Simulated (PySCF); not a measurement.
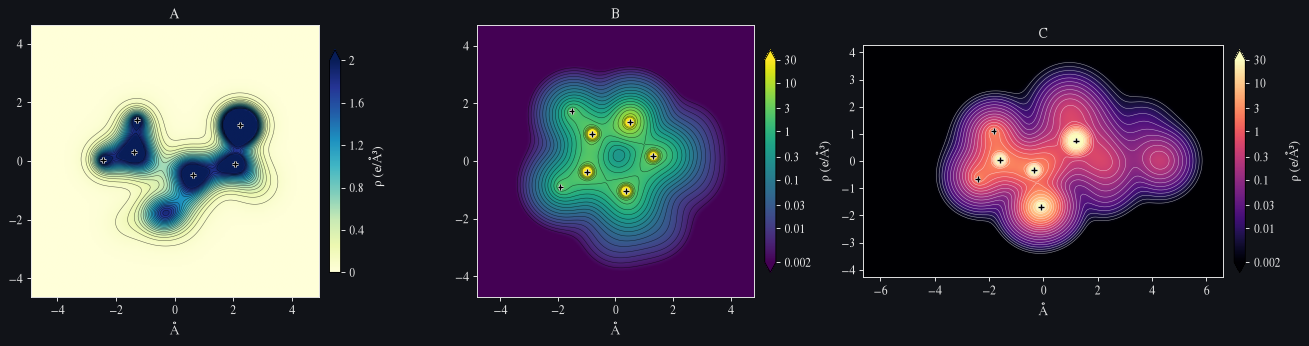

The total electron density of 3 systems, each on a plane through atoms (crosses mark nuclei in the plane).

Level of theory: PBE0/pcSseg-1, SCF density, gas phase, non-relativistic in PySCF.

System 1: C7H8F2, the plane of atoms H16, C9 and H17. Geometry: GFN2-xTB.

```xyz
17

F    -2.8537    0.1733   -0.0199
C    -1.8835   -0.1271    0.8872
F    -2.1354   -1.4082    1.2745
C    -0.5290    0.0143    0.3087
C     0.2106   -0.6385   -0.8987
C     0.5766    0.7683   -1.3946
C     0.3315    1.2182    0.0335
C     0.8338    0.1105    0.9402
C     1.3730   -0.9875    0.0427
H    -2.0392    0.5216    1.7663
H    -0.2107   -1.3778   -1.5682
H    -0.1625    1.1783   -2.0790
H     1.5784    0.8994   -1.8026
H     0.1869    2.2269    0.3813
H     1.0713    0.2774    1.9771
H     1.2650   -1.9693    0.4976
H     2.3801   -0.8678   -0.3559
```

System 2: C3H8FNSi, the plane of atoms F3, C2 and Si4. Geometry: GFN2-xTB, NEB image 0 of 0 to 8.

```xyz
14

C     2.8940   -0.0914    0.0531
C     1.6603    0.3549   -0.0892
F     1.4022    1.1822   -1.1433
Si    0.1705    0.0180    1.0310
N    -1.1486   -0.0144   -0.0578
C    -2.5178   -0.2359    0.3376
H     3.6887    0.1703   -0.6262
H     3.1326   -0.7441    0.8708
H     0.1381    1.0541    2.0805
H     0.2971   -1.3017    1.6539
H    -1.0828    0.5208   -0.9117
H    -2.5328   -0.8931    1.2040
H    -3.0305    0.6936    0.6080
H    -3.0717   -0.7138   -0.4728
```

System 3: C6H10O, the plane of atoms C2, C3 and C4. Geometry: GFN2-xTB.

```yaml
atoms:
  - { symbol: C, position_ang: [-1.0466, -1.6348, -0.3347] }
  - { symbol: C, position_ang: [-0.4671, -0.3940, 0.3440] }
  - { symbol: C, position_ang: [-1.4028, 0.7838, 0.2819] }
  - { symbol: C, position_ang: [-0.8309, 1.7535, -0.4158] }
  - { symbol: O, position_ang: [0.4162, 1.4730, -0.8712] }
  - { symbol: C, position_ang: [0.7761, 0.1709, -0.3878] }
  - { symbol: C, position_ang: [1.9988, 0.2876, 0.5151] }
  - { symbol: H, position_ang: [-0.3217, -2.4464, -0.3254] }
  - { symbol: H, position_ang: [-1.3083, -1.4119, -1.3669] }
  - { symbol: H, position_ang: [-1.9430, -1.9644, 0.1858] }
  - { symbol: H, position_ang: [-0.2185, -0.6456, 1.3810] }
  - { symbol: H, position_ang: [-2.3770, 0.7930, 0.7258] }
  - { symbol: H, position_ang: [-1.1992, 2.7289, -0.6787] }
  - { symbol: H, position_ang: [1.0282, -0.4379, -1.2649] }
  - { symbol: H, position_ang: [2.8130, 0.7640, -0.0248] }
  - { symbol: H, position_ang: [2.3158, -0.7002, 0.8395] }
  - { symbol: H, position_ang: [1.7600, 0.8924, 1.3872] }
```

Q: Which map belongs to which system?

A: Panel A is system 1, C7H8F2: the plane holds C, F and H. C–F (1.36 Å): ρ is about 2.2 e/Å³ halfway, with its minimum of 1.8 e/Å³ about 0.5 Å from C. Panel B is system 3, C6H10O: the plane holds C, O and H. C–C (1.32 Å): ρ at the midpoint is about 2.3 e/Å³. Panel C is system 2, C3H8FNSi: the plane holds C, F, Si and H. C–C (1.32 Å): ρ at the midpoint is about 2.4 e/Å³.

Time and hardware: 3 timed runs behind this (PBE0/pcSseg-1 NMR shielding; inputs of 14 to 17 atoms) took 13 to 40 s of wall time each, on one thread of AMD EPYC 9R14 or Intel Xeon Platinum 8488C. The hosts were shared with other jobs.
